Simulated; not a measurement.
**Mn: one candidate structure**

Aim: relax Mn from this start, dhcp type (P6_3/mmc, No. 194), and see where it ends.

Method: DFT r2SCAN, scalar-relativistic, plane waves, PAW.

### 1 The starting structure

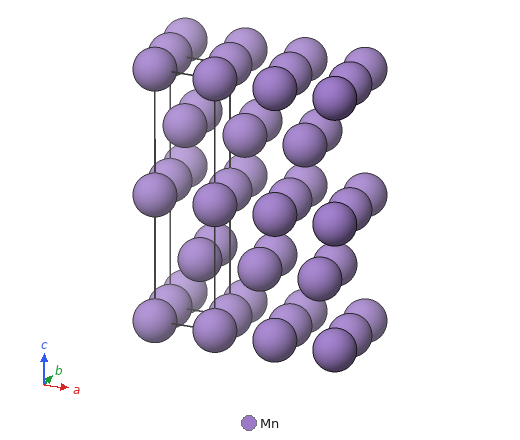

The starting structure, seen slightly off an axis (manganese light purple). 3×2×1 cells are drawn. Atoms on the faces are drawn again on the opposite ones.

Structure file:

```
Mn
1.0
     2.71235    0.00000    0.00000
    -1.35617    2.34896    0.00000
     0.00000    0.00000    8.74786
Mn
4
Cartesian
  0.0000 0.0000 0.0000
  0.0000 0.0000 4.3739
  0.0000 1.5660 6.5609
  1.3562 0.7830 2.1870
```

### 2 A first look at the start

File input.yaml:

```yaml
crystal:
  lattice:
    - [2.7123478499, 0.0, 0.0]
    - [-1.3561739249, 2.3489621419, 0.0]
    - [0.0, 0.0, 8.7478571597]
  atoms:
    - { symbol: Mn, position: [0.0, 0.0, 0.0], spin: 4.0 }
    - { symbol: Mn, position: [0.0, 0.0, 0.5], spin: 4.0 }
    - { symbol: Mn, position: [0.3333333333, 0.6666666667, 0.75], spin: 4.0 }
    - { symbol: Mn, position: [0.6666666667, 0.3333333333, 0.25], spin: 4.0 }
basis:
  ecutwfc: 500
kpoints:
  mp_grid: { grid: [9, 9, 2] }
hamiltonian:
  xc: r2scan
scf:
  occupations: { method: gaussian, width: 0.1 }
  lower_state_search: "off"
output:
  forces: true
  stress: true
  eigenvalues: true
  populations: true
magnetization:
  spin_polarized: true
```

Log (excerpt; [...] marks lines left out):

```text
Warning: RAYON_NUM_THREADS=1 ignored (pool sized by the plan → 1); use --threads N
[...]
Pseudopotentials: kind: paw
Pseudopotential: Mn, paw, valence charge 15, recommended cutoff 500 eV (meta_gga), Mn.paw
Functional definition: r2SCAN
[...]
Crystal: 4 atoms, lattice volume = 55.734 Å³
Basis set: ecut = 500 eV, 1387 PW (Γ), exchange–correlation on 80×80×256 points (64 copies of the dense FFT grid, shifted against one another)
Bands: 46, of which v1, the nominal top of the filled ones, is band 30 counted from 1 (29 counted from 0)
Symmetry: 24 space group operations
Space group: P63/mmc (ITA 194), of the structure as read, at distance tolerance 3.8e-5 Å
Magnetic group: BNS 194.263 (UNI 1493), of the structure as read, at distance tolerance 3.8e-5 Å
k-points: 24 of 162
[...]
Starting moments: Σ|m| = 16 μB on 4 of 4 sites
[...]
SCF iter   1: F=-15614.718857 eV  HF=-15614.131242 eV  |F-HF|=5.88e-1  |Δ(HF+E_count)|=         —  Δρ=1.34e-2 (↑1.34e-2 ↓1.25e-2)  dr2=4.31e-2  dr2_τ=2.01e-2  dr2_m=6.47e-2  M=15.115 μB ∫|m|=15.172 μB  β_m=1.20  ethr=7.20e-5  ⟨swp⟩=2.1  Hψ=11556  notcnv=0
[...]
spin=Collinear: Kerker preconditioning applied to the charge; magnetization (m = ρ↑ − ρ↓) channel mixes plain (no charge-response kernel on spin).
[...]
this state was not tested for a lower state beside it, because the mixer in use, unlike msr1, does not test its closes by its own steps (another_mixer; see scf.mixing.algorithm and scf.lower_state_search)
SCF converged after 14 iterations
Magnetization: 14.4444 μB (37.2222 up, 22.7778 down)
Absolute magnetization: 14.7785 μB (∫|ρ↑−ρ↓|, with the PAW one-centre terms)
Spin contamination: 0.3743 ħ² per cell (⟨S²⟩ above its minimum at these occupations)
Per-site moments (μB) at R_I (Å): [(3.5944756093234806, 1.109547539176879), (3.5944756093234798, 1.109547539176879), (3.5699488092313154, 1.109547539176879), (3.569948809231315, 1.109547539176879)]
Free energy (F): -15614.903364 eV
[...]
E sigma→0 (E₀):  -15614.894999 eV
Entropy (-TS):   -0.016731 eV (-4.183 meV/atom)
Fermi energy:    15.254424 eV
[...]
--- Forces (eV/Å), atoms counted from 1 ---
  atom   1  Mn     0.00000000    -0.00000000    -0.00000000
  atom   2  Mn     0.00000000     0.00000000     0.00000000
  atom   3  Mn    -0.00000000    -0.00000000     0.00000000
  atom   4  Mn     0.00000000     0.00000000    -0.00000000
[...]
--- Stress (GPa, compression-positive) ---
        8.241462       0.000000      -0.000000
        0.000000       8.241462       0.000000
       -0.000000       0.000000      10.483408
  P = ⅓ Tr σ = 8.9888 GPa (89.888 kbar)
--- Band table (eV; the first three rows and the last of 48) ---
[...]
--- Löwdin populations: 4 sites ---
  site symbol       q [e]    m [muB]
     0     Mn     14.7441     3.7232
     1     Mn     14.7441     3.7232
     2     Mn     14.7496     3.7012
     3     Mn     14.7496     3.7012
  spilling = 0.016877 (of n_electrons = 60.000000)
```

It took 10 s on 1 thread of an x86-64 CPU, shared host; peak memory 0.56 GiB.

By site:

| atom | moment in the atom's sphere (μB) | Löwdin electrons |
| --- | --- | --- |
| Mn1 | 3.59 | 14.74 |
| Mn2 | 3.59 | 14.74 |
| Mn3 | 3.57 | 14.75 |
| Mn4 | 3.57 | 14.75 |

The Löwdin counts miss 1.01 of the 60 electrons, which the atomic orbitals do not span, so they are no charges.

The probe gives pressure 9.0 GPa, largest force 0.00 eV/Å, gap on this mesh none (metal). Stress or forces are large, so a loose relaxation on a coarse mesh comes first.

### 3 A loose first relaxation

File input.yaml:

```yaml
crystal:
  lattice:
    - [2.7123478499, 0.0, 0.0]
    - [-1.3561739249, 2.3489621419, 0.0]
    - [0.0, 0.0, 8.7478571597]
  atoms:
    - { symbol: Mn, position: [0.0, 0.0, 0.0], spin: 3.95 }
    - { symbol: Mn, position: [0.0, 0.0, 0.5], spin: 3.95 }
    - { symbol: Mn, position: [0.3333333333, 0.6666666667, 0.75], spin: 3.93 }
    - { symbol: Mn, position: [0.6666666667, 0.3333333333, 0.25], spin: 3.93 }
basis:
  ecutwfc: 500
kpoints:
  mp_grid: { grid: [9, 9, 2] }
hamiltonian:
  xc: r2scan
scf:
  occupations: { method: gaussian, width: 0.1 }
  lower_state_search: "off"
output:
  forces: true
  stress: true
  eigenvalues: true
  populations: true
magnetization:
  spin_polarized: true
relax:
  adjacent_minimum: "off"
  f_tol: 0.04
  max_steps: 70
  cell: { stress_tol: 0.4 }
```

Log:

```text
Warning: RAYON_NUM_THREADS=1 ignored (pool sized by the plan → 1); use --threads N
Engine: dft, x86_64-unknown-linux-gnu
[... 3 set-up lines as earlier in the session ...]
  parameter k0 = 0.174
  parameter k1 = 0.065
  parameter a1 = 4.9479
  exchange = r2scan_x(k0 = k0, k1 = k1, a1 = a1)
  correlation = r2scan_c
Crystal: 4 atoms, lattice volume = 55.734 Å³
Basis set: ecut = 500 eV, 1387 PW (Γ), exchange–correlation on 80×80×256 points (64 copies of the dense FFT grid, shifted against one another)
Bands: 46, of which v1, the nominal top of the filled ones, is band 30 counted from 1 (29 counted from 0)
[... 2 set-up lines as earlier in the session ...]
Magnetic group: BNS 194.263 (UNI 1493), of the structure as read, at distance tolerance 3.8e-5 Å
k-points: 24 of 162
Non-local potential: Mn, projectors of the file, l = 0: 3, l = 1: 2, l = 2: 3, l = 3: 1
PAW form: soft (Blöchl's): semilocal exchange-correlation on the pseudo side does not see the compensation charge
PAW frozen core: Mn, regenerated for the run's functional (the file was generated under x = pbe(κ = 0.804, μ = 0.2195149727645171), c = pbe(β = 0.06672455060314922))
PAW one-centre angular grid: Mn, 590 points (default); XC on 160 Gauss nodes
Initial density: superposition of atomic densities (chi_scale 0.1, normalization cell)
Starting moments: Σ|m| = 15.76 μB on 4 of 4 sites
Initial wavefunctions: pseudopotential atomic-orbital guess
Functional: x = r2scan, c = r2scan; τ floored in thin density (d = 2e-4 eV/Å³)
iter 1 solved again at ethr=7.32e-5 eV; its pass at ethr=3.10e-3 eV (dr2=4.39e-2 eV) is discarded
SCF iter   1: F=-15614.719998 eV  HF=-15614.136935 eV  |F-HF|=5.83e-1  |Δ(HF+E_count)|=         —  Δρ=1.45e-2 (↑1.45e-2 ↓1.36e-2)  dr2=4.39e-2  dr2_τ=1.99e-2  dr2_m=8.14e-2  M=15.008 μB ∫|m|=15.066 μB  β_m=1.20  ethr=7.32e-5  ⟨swp⟩=2.1  Hψ=11493  notcnv=0
Mixer restart at iter 1: flushing history
preconditioner: auto → Kerker (q_TF=auto, 2.762 Å⁻¹)  [metal: Δε(μ)=0.023 eV  Ē_g=8.623 eV  σ=0.100 eV  W_gap=0.13  n_scr=12 (ndim 8)  ℏωp=26.3 eV  f_vac=0.000  D(μ)=4.44/eV (n_scr^D=52)]
spin=Collinear: Kerker preconditioning applied to the charge; magnetization (m = ρ↑ − ρ↓) channel mixes plain (no charge-response kernel on spin).
spin-set hold released at iteration 1 (the charge has settled, or the pull on large starting moments outlasts its swing): the magnetisation degrees of freedom join the quasi-Newton model from the next iteration; the mixer history was flushed
SCF iter   2: F=-15614.876115 eV  HF=-15614.815964 eV  |F-HF|=6.02e-2  |Δ(HF+E_count)|=   6.79e-1  Δρ=8.89e-3 (↑5.77e-3 ↓8.89e-3)  dr2=5.56e-2  dr2_τ=1.34e-3  dr2_m=8.40e-3  M=14.513 μB ∫|m|=14.770 μB  β_m=1.20  ethr=7.32e-5  ⟨swp⟩=2.7  Hψ=4807  notcnv=0  κ⁻¹=1.0e0(r=1)
SCF iter   3: F=-15614.893444 eV  HF=-15614.864436 eV  |F-HF|=2.90e-2  |Δ(HF+E_count)|=   4.85e-2  Δρ=5.65e-3 (↑5.29e-3 ↓5.65e-3)  dr2=3.81e-2  dr2_τ=6.65e-4  dr2_m=5.96e-4  M=14.419 μB ∫|m|=14.746 μB  β_m=1.20  ethr=7.32e-5  ⟨swp⟩=2.0  Hψ=3960  notcnv=0  defer=54  κ⁻¹=1.1e-1(r=2)
SCF iter   4: F=-15614.899668 eV  HF=-15614.887262 eV  |F-HF|=1.24e-2  |Δ(HF+E_count)|=   2.28e-2  Δρ=3.82e-3 (↑3.82e-3 ↓3.55e-3)  dr2=1.75e-2  dr2_τ=3.52e-4  dr2_m=1.09e-4  M=14.394 μB ∫|m|=14.750 μB  β_m=1.20  ethr=6.35e-5  ⟨swp⟩=2.0  Hψ=3715  notcnv=0  defer=62  κ⁻¹=3.3e-2(r=3)
SCF iter   5: F=-15614.903108 eV  HF=-15614.903004 eV  |F-HF|=1.04e-4  |Δ(HF+E_count)|=   1.57e-2  Δρ=1.06e-3 (↑1.06e-3 ↓9.81e-4)  dr2=1.29e-3  dr2_τ=2.38e-5  dr2_m=1.08e-4  M=14.437 μB ∫|m|=14.772 μB  β_m=1.20  ethr=2.91e-5  ⟨swp⟩=2.5  Hψ=4486  notcnv=0  defer=78  κ⁻¹=7.6e-3(r=4)
SCF iter   6: F=-15614.903091 eV  HF=-15614.902937 eV  |F-HF|=1.54e-4  |Δ(HF+E_count)|=   6.75e-5  Δρ=4.37e-4 (↑4.37e-4 ↓4.35e-4)  dr2=3.19e-4  dr2_τ=2.38e-6  dr2_m=1.01e-5  M=14.442 μB ∫|m|=14.778 μB  β_m=1.20  ethr=2.16e-6  ⟨swp⟩=2.4  Hψ=3397  notcnv=0  defer=78  κ⁻¹=2.3e-3(r=5)
SCF iter   7: F=-15614.903284 eV  HF=-15614.903099 eV  |F-HF|=1.85e-4  |Δ(HF+E_count)|=   1.63e-4  Δρ=2.98e-4 (↑2.74e-4 ↓2.98e-4)  dr2=1.15e-4  dr2_τ=1.14e-6  dr2_m=2.21e-6  M=14.445 μB ∫|m|=14.779 μB  β_m=1.20  ethr=5.31e-7  ⟨swp⟩=2.4  Hψ=3578  notcnv=0  defer=78  κ⁻¹=5.8e-4(r=6)
SCF iter   8: F=-15614.903336 eV  HF=-15614.903283 eV  |F-HF|=5.35e-5  |Δ(HF+E_count)|=   1.84e-4  Δρ=2.31e-4 (↑2.31e-4 ↓2.14e-4)  dr2=7.01e-5  dr2_τ=6.98e-7  dr2_m=1.54e-6  M=14.445 μB ∫|m|=14.779 μB  β_m=1.20  ethr=1.92e-7  ⟨swp⟩=2.1  Hψ=3734  notcnv=0  defer=78  κ⁻¹=5.1e-5(r=7)
SCF iter   9: F=-15614.903359 eV  HF=-15614.903354 eV  |F-HF|=5.11e-6  |Δ(HF+E_count)|=   7.12e-5  Δρ=1.15e-4 (↑1.10e-4 ↓1.15e-4)  dr2=2.22e-5  dr2_τ=2.73e-7  dr2_m=4.62e-7  M=14.443 μB ∫|m|=14.778 μB  β_m=1.20  ethr=1.17e-7  ⟨swp⟩=2.0  Hψ=2775  notcnv=0  defer=78  κ⁻¹=3.3e-5(r=8)
SCF iter  10: F=-15614.903361 eV  HF=-15614.903356 eV  |F-HF|=4.80e-6  |Δ(HF+E_count)|=   2.00e-6  Δρ=4.58e-5 (↑4.54e-5 ↓4.58e-5)  dr2=1.87e-6  dr2_τ=6.08e-8  dr2_m=4.93e-8  M=14.444 μB ∫|m|=14.778 μB  β_m=1.20  ethr=3.70e-8  ⟨swp⟩=2.0  Hψ=3505  notcnv=0  defer=78  κ⁻¹=3.1e-5(r=8)
SCF iter  11: F=-15614.903364 eV  HF=-15614.903361 eV  |F-HF|=2.80e-6  |Δ(HF+E_count)|=   4.79e-6  Δρ=3.07e-5 (↑3.07e-5 ↓2.76e-5)  dr2=8.04e-7  dr2_τ=1.50e-8  dr2_m=2.03e-8  M=14.444 μB ∫|m|=14.778 μB  β_m=1.20  ethr=3.11e-9  ⟨swp⟩=2.0  Hψ=3544  notcnv=0  defer=78  κ⁻¹=2.1e-5(r=8)
SCF iter  12: F=-15614.903364 eV  HF=-15614.903364 eV  |F-HF|=6.57e-7  |Δ(HF+E_count)|=   2.66e-6  Δρ=1.56e-5 (↑1.56e-5 ↓1.54e-5)  dr2=2.60e-7  dr2_τ=3.48e-9  dr2_m=7.02e-9  M=14.444 μB ∫|m|=14.778 μB  β_m=1.20  ethr=1.34e-9  ⟨swp⟩=2.0  Hψ=3540  notcnv=0  defer=78  κ⁻¹=3.4e-6(r=8)
SCF iter  13: F=-15614.903364 eV  HF=-15614.903364 eV  |F-HF|=9.36e-8  |Δ(HF+E_count)|=   6.92e-7  Δρ=8.53e-6 (↑8.53e-6 ↓6.13e-6)  dr2=4.13e-8  dr2_τ=8.92e-10  dr2_m=2.25e-9  M=14.444 μB ∫|m|=14.778 μB  β_m=1.20  ethr=1.67e-10  ⟨swp⟩=7.4  Hψ=9619  notcnv=0  κ⁻¹=4.2e-5(r=8)
SCF iter  14: F=-15614.903364 eV  HF=-15614.903364 eV  |F-HF|=1.39e-9  |Δ(HF+E_count)|=   1.20e-7  Δρ=3.54e-6 (↑3.39e-6 ↓3.54e-6)  dr2=1.02e-8  dr2_τ=3.03e-10  dr2_m=4.45e-10  M=14.444 μB ∫|m|=14.778 μB  ethr=6.88e-11  ⟨swp⟩=5.0  Hψ=8359  notcnv=0
SCF 1 converged in 14 iterations: F = -15614.903364 eV  dr2 = 1.02e-8
relax step   1: F+E_penalty+E_count = -15614.90336444 eV  Δ(F+E_penalty+E_count) = +0.000e0 eV  max|allowed force component| = 1.295e-16 eV/Å  Δτ_max = 0.0000 Å  P = +8.989 GPa  Ω = 55.734 Å³  (14 SCF iters, dr2 threshold 1.00e-7 eV, accepted)
[... 21 lines left out ...]
relax step   2: F+E_penalty+E_count = -15615.05349564 eV  Δ(F+E_penalty+E_count) = -1.501e-1 eV  max|allowed force component| = 9.252e-17 eV/Å  Δτ_max = 0.0000 Å  P = +4.233 GPa  Ω = 59.487 Å³  energy of the carried Pulay correction = -2.503e-3 eV  (12 SCF iters, dr2 threshold 4.00e-7 eV, accepted)
[... 17 lines left out ...]
relax step   3: F+E_penalty+E_count = -15615.05712286 eV  Δ(F+E_penalty+E_count) = -3.627e-3 eV  max|allowed force component| = 4.857e-17 eV/Å  Δτ_max = 0.0000 Å  P = -3.685 GPa  Ω = 64.382 Å³  energy of the carried Pulay correction = -5.557e-3 eV  (11 SCF iters, dr2 threshold 4.00e-7 eV, accepted)
[... 14 lines left out ...]
relax step   4: F+E_penalty+E_count = -15615.09032501 eV  Δ(F+E_penalty+E_count) = -3.320e-2 eV  max|allowed force component| = 1.295e-16 eV/Å  Δτ_max = 0.0000 Å  P = +0.052 GPa  Ω = 62.016 Å³  energy of the carried Pulay correction = -4.112e-3 eV  (8 SCF iters, dr2 threshold 4.00e-7 eV, accepted)
[... 15 lines left out ...]
relax step   5: F+E_penalty+E_count = -15615.09587663 eV  Δ(F+E_penalty+E_count) = -5.552e-3 eV  max|allowed force component| = 9.021e-17 eV/Å  Δτ_max = 0.0000 Å  P = +0.117 GPa  Ω = 62.016 Å³  stress off target by 1.45e-1 GPa  SCF on the basis re-selected at this cell (its energy is not comparable with the rows above)  (9 SCF iters)
basis re-selected at this cell: Δ(F+E_penalty+E_count) = -5.552e-3 eV, ΔP = +0.064 GPa vs the last step (what re-selecting the basis moved, of the pressure what is left beyond the Pulay correction that the steps carried, after the strain that the cell walked since its last selection, with what the two solves' SCF thresholds leave and, on support functions, any second-order correction that the steps lacked; it is no measure of the basis error at this ecutwfc). The dense FFT grid was sized anew with the basis: this SCF ran on 24×24×72 points, the steps before it on 20×20×64, so part of this shift can come from that change (see relax.cell in the input reference). This SCF's stress stands 1.45e-1 GPa from its target on what of the cell is left free (relax.cell.stress_tol is 4.00e-1 GPa) and its largest allowed force component is 9.02e-17 eV/Å (relax.f_tol is 4.00e-2 eV/Å): within both
SCF converged after 9 iterations
Stability not checked: this state was not tested for a lower state beside it, because the mixer in use, unlike msr1, does not test its closes by its own steps (another_mixer; see scf.mixing.algorithm and scf.lower_state_search)
Magnetization: 15.3472 μB (37.6736 up, 22.3264 down)
Absolute magnetization: 15.6955 μB (∫|ρ↑−ρ↓|, with the PAW one-centre terms)
Spin contamination: 0.4344 ħ² per cell (⟨S²⟩ above its minimum at these occupations)
Per-site moments (μB) at R_I (Å): [(3.8190970188767253, 1.1466734436268553), (3.819097018876724, 1.1466734436268553), (3.8098126014841722, 1.1466734436268553), (3.8098126014841722, 1.1466734436268553)]
Free energy (F): -15615.095877 eV
Harris-Foulkes:  -15615.095877 eV  (|F-HF|=3.29e-10)
Internal energy: -15615.081319 eV  (E = F + TS)
E sigma→0 (E₀):  -15615.088598 eV
Entropy (-TS):   -0.014558 eV (-3.639 meV/atom)
Fermi energy:    13.561047 eV
--- Per-component energies (eV) ---
  E_band       = -1084.021264
  E_kinetic    = 1202.086862
  E_local      = -7834.134430  (includes V_loc(G=0)·N_el)
  E_nonlocal   = 1002.494161
  E_hartree    = 3212.050809
  E_xc         = -430.993430
  E_vxc        = -634.272530  (∫ρ·V_xc dr)
  E_paw        = -5260.418367  (= ΣΔE_a)
  E_vpaw       = -1287.858600  (= ΣTr[D̂ρ^β])
  E_aug_tail   = -0.000017  (compensation charges beyond the density's cutoff)
  E_vtau       = 43.560626  (kinetic-family band-sum trace: ∫τ·v_τ [+ j·A + Jᵃ·Aᵃ] dr)
  E_ewald      = -7505.034735
  E_core_change = -1.132172  (= ΣΔE_core)
  E_smearing   = -0.014558  (= −TS)
  E_closure    = 0.000000  (closes the sum)
  Σ components = -15615.095877   (vs F -15615.095877, Δ=0.00e0)
--- Forces (eV/Å), atoms counted from 1 ---
  atom   1  Mn     0.00000000     0.00000000     0.00000000
  atom   2  Mn    -0.00000000    -0.00000000     0.00000000
  atom   3  Mn    -0.00000000    -0.00000000     0.00000000
  atom   4  Mn     0.00000000     0.00000000    -0.00000000
  max |Σ_I F_I| component: 9.25e-18 eV/Å
--- Stress (GPa, compression-positive) ---
        0.102323       0.000000       0.000000
        0.000000       0.102323       0.000000
        0.000000       0.000000       0.144996
  P = ⅓ Tr σ = 0.1165 GPa (1.165 kbar)
--- Band table (eV; the first three rows and the last of 48) ---
  k-point 0 ↑: bands = ["-70.6689", "-70.6616", "-70.6265", "-70.6191", "-38.2582", "-38.1604", "-38.1273", "-38.0710", "-38.0710", "-38.0669", "-38.0669", "-38.0281", "-37.9971", "-37.9971", "-37.9929", "-37.9929", "5.6250", "7.4648", "7.5536", "8.8279", "10.6469", "10.6873", "10.7759", "10.7759", "10.8054", "10.8054", "10.9385", "11.0686", "11.0686", "11.0854", "11.0854", "11.5418", "11.5418", "11.8487", "11.8487", "12.0878", "12.0878", "12.4416", "12.4416", "13.1576", "18.1128", "25.5413", "25.5669", "31.1714", "31.5489", "32.4018"]
[... 3 lines left out ...]
--- Relaxed structure (4 steps of the walk, 4 accepted, 1 SCFs on fresh bases) ---
  F+E_penalty+E_count = -15615.09587663 eV   max|allowed force component| = 9.021e-17 eV/Å   (the final SCF, on the basis selected at the relaxed cell)
  cell:  # Å, volume = 62.0162 Å³
    - [2.8183810192317953, -2.999598963162303e-11, -3.720611947977367e-29]
    - [-1.4091905095899204, 2.440789560213611, 3.027450643545758e-18]
    - [-8.821270417304395e-34, 1.1274641389545541e-17, 9.015196909640396]
  atoms:
    - { symbol: Mn, position: [2.347882886639275e-34, -1.3323484885975188e-34, -7.275068967369965e-35] }
    - { symbol: Mn, position: [0.0, 0.0, 0.49999999999999994] }
    - { symbol: Mn, position: [0.33333333333333337, 0.6666666666666666, 0.7499999999999999] }
    - { symbol: Mn, position: [0.6666666666666667, 0.3333333333333333, 0.24999999999999997] }
--- Löwdin populations: 4 sites ---
  site symbol       q [e]    m [muB]
     0     Mn     14.7247     3.9571
     1     Mn     14.7247     3.9571
     2     Mn     14.7283     3.9466
     3     Mn     14.7283     3.9466
  spilling = 0.018232 (of n_electrons = 60.000000)
```

Wall time 43 s (1 thread of an x86-64 CPU, shared host); peak memory 0.66 GiB.

Step by step:

```csv
step,energy from step 1 (eV/cell),largest force component (eV/Å),pressure (GPa),volume (Å³)
1,0.0000,0.0000,8.99,55.73
2,-0.1501,0.0000,4.23,59.49
3,-0.1538,0.0000,-3.68,64.38
4,-0.1870,0.0000,0.05,62.02
5,-0.1925,0.0000,0.12,62.02
```

Step 1 is the start. Step 5 repeats the geometry before it on a plane-wave basis chosen anew for that cell, so its energy need not be comparable with the rows above.

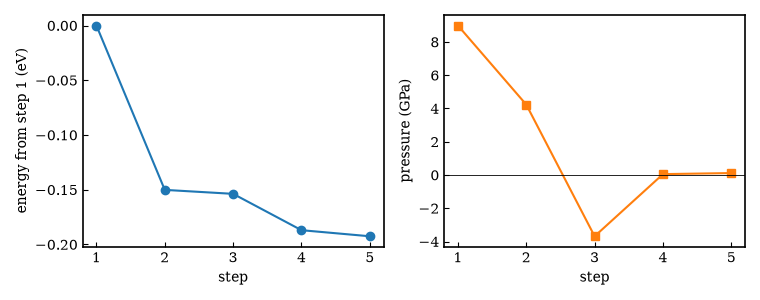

Energy and pressure along the relaxation.

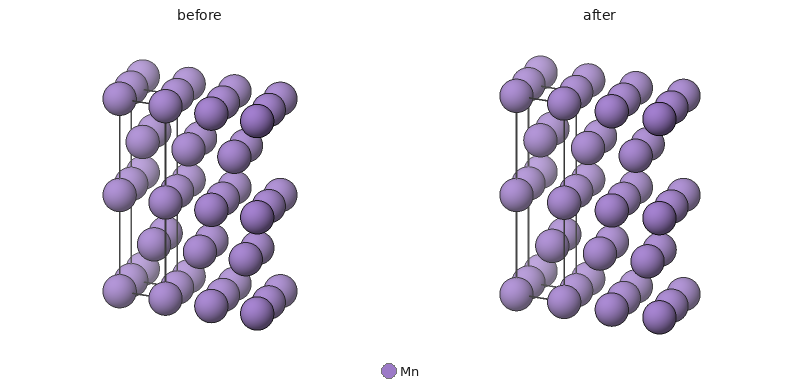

The structure before (left) and after (right) the relaxation, drawn at the same scale.

|  | before | after | change |
| --- | --- | --- | --- |
| a (Å) | 2.712 | 2.818 | +3.9 % |
| b (Å) | 2.712 | 2.818 | +3.9 % |
| c (Å) | 8.748 | 9.015 | +3.1 % |
| volume (Å³/atom) | 13.93 | 15.50 | +11.3 % |
| shortest distance (Å) | 2.690 | 2.780 | +3.3 % |
| space group (0.01 Å) | P6_3/mmc | P6_3/mmc | same |

The run keeps the 24 symmetry operations of the start, so it could not have lowered the symmetry.

By site:

| atom | moment in the atom's sphere (μB) | Löwdin electrons |
| --- | --- | --- |
| Mn1 | 3.82 | 14.72 |
| Mn2 | 3.82 | 14.72 |
| Mn3 | 3.81 | 14.73 |
| Mn4 | 3.81 | 14.73 |

The Löwdin counts miss 1.09 of the 60 electrons, which the atomic orbitals do not span, so they are no charges.

(Part 1 of 2 ends here.)
